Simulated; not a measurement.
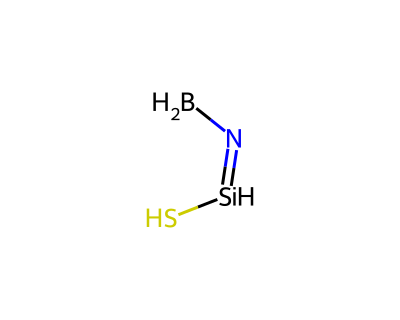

A structural formula.

**Transcribe the drawing into SMILES.**

B/N=[SiH]\S

**What is the molecular formula?**

BH4NSSi.

**An optimisation with PBE0-D4/def2-TZVP gave a structure of which point group?**

Cs.

More results for the same structure follow; atom numbers are the same in all pictures, views and colours differ. The geometry was computed by an optimisation with PBE0-D4/def2-TZVP. No frequency run is at hand to confirm it as a minimum.

### Geometry

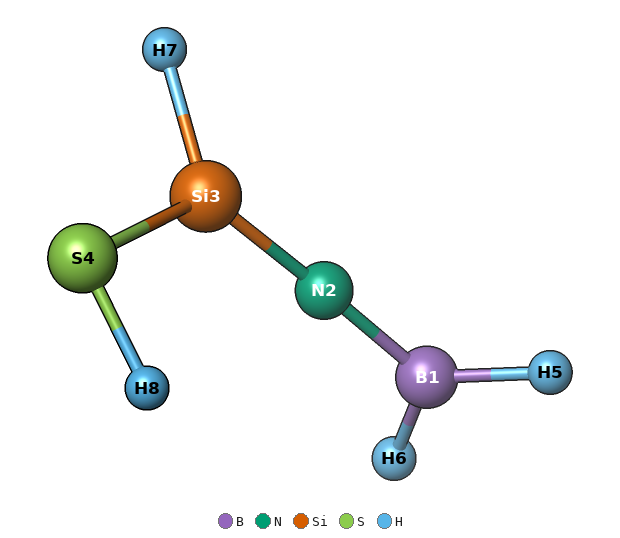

The atoms are numbered. No frequency run is at hand to confirm it as a minimum.

Estimate the angles N2–B1–H5, H5–B1–H6, B1–N2–Si3, N2–Si3–S4, N2–Si3–H7, S4–Si3–H7, Si3–S4–H8.

```
    angle  degrees
 N2–B1–H5    120.3
 H5–B1–H6    119.5
B1–N2–Si3    177.8
N2–Si3–S4    125.8
N2–Si3–H7    124.6
S4–Si3–H7    109.7
Si3–S4–H8     92.6
```

### Charges

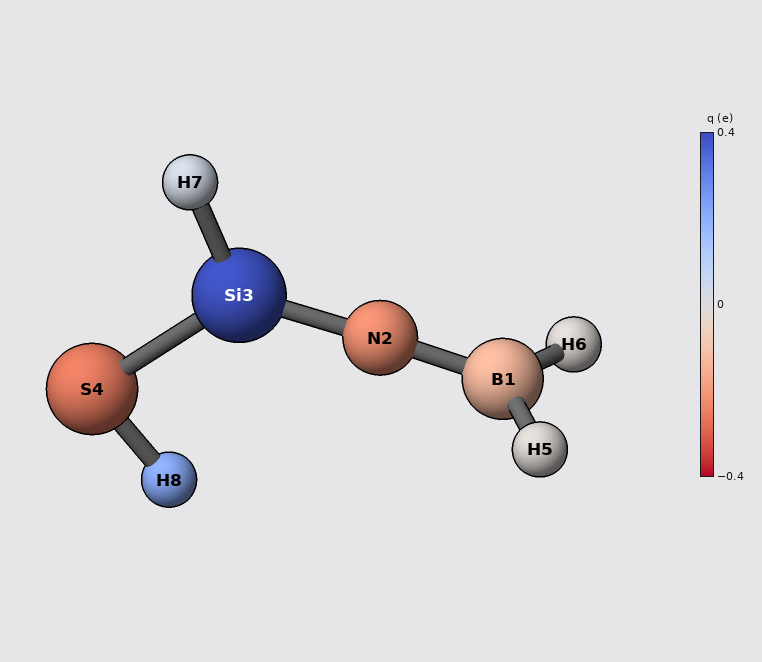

Atoms are coloured by their Mulliken charges. No frequency run is at hand to confirm it as a minimum. Method: RKS PBE0-D4/def2-TZVP.

**Which atom carries the highest charge (most positive or least negative)?**

Si3 (0.38 e).

**And the lowest?**

S4 (−0.25 e).

Give the Mulliken charges atom by atom.

```
atom  value (e)
  B1      −0.13
  N2      −0.21
 Si3       0.38
  S4      −0.25
  H5      −0.01
  H6      −0.01
  H7       0.03
  H8       0.20
```

### Electronic properties

No frequency run is at hand to confirm it as a minimum. Method: RKS PBE0-D4/def2-TZVPP.

Predict the main results.

- HOMO energy (Kohn–Sham orbital): −6.94 eV
- LUMO energy (Kohn–Sham orbital): −1.49 eV
- HOMO–LUMO gap: 5.45 eV
- dispersion correction: −15.2 kJ/mol

### Dipole moment

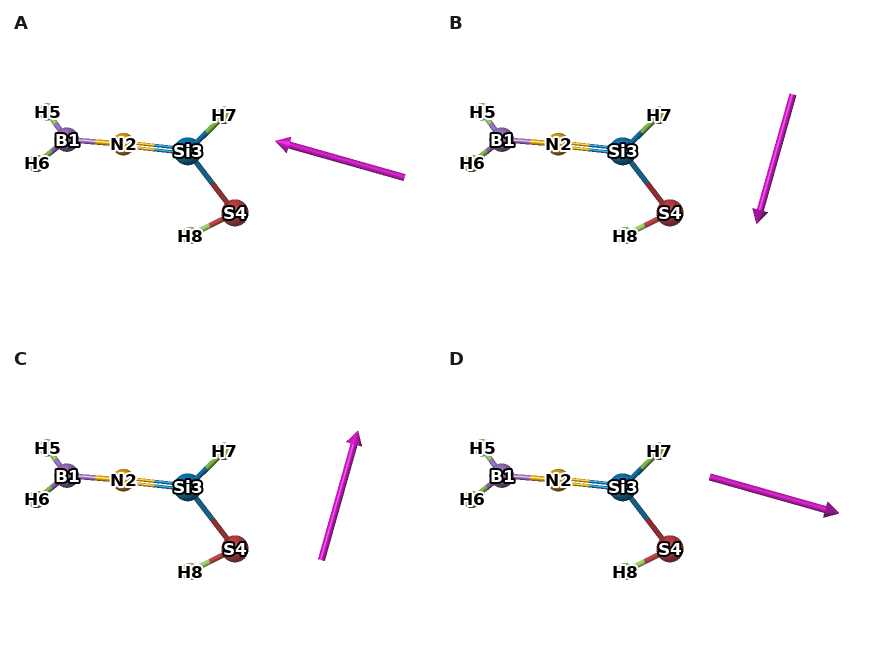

The same molecule four times, each with an arrow. No frequency run is at hand to confirm it as a minimum. Method: RKS PBE0-D4/def2-TZVP.

**Which arrow points along the dipole moment, from the negative to the positive end?**

D. The dipole moment is 2.86 D; it points from the side of H5, H6 to the side of S4 (the outermost atoms at the two ends).

Mulliken values depend strongly on the basis set and can even reverse the polarity of a bond.

Wall-clock times with 8 atoms in the input: PBE0-D4/def2-TZVPP, 3.4 s; PBE0-D4/def2-TZVP relaxation, 39 s. They ran on 2 threads of Arm Neoverse V1. Launch command: `dft run in.yaml --threads 2 --pin off --events-out ev --progress --plain --max-ram 4352MiB`. This isn't a like-for-like benchmark. The hosts were shared, so the times are rough. The program was a development build.
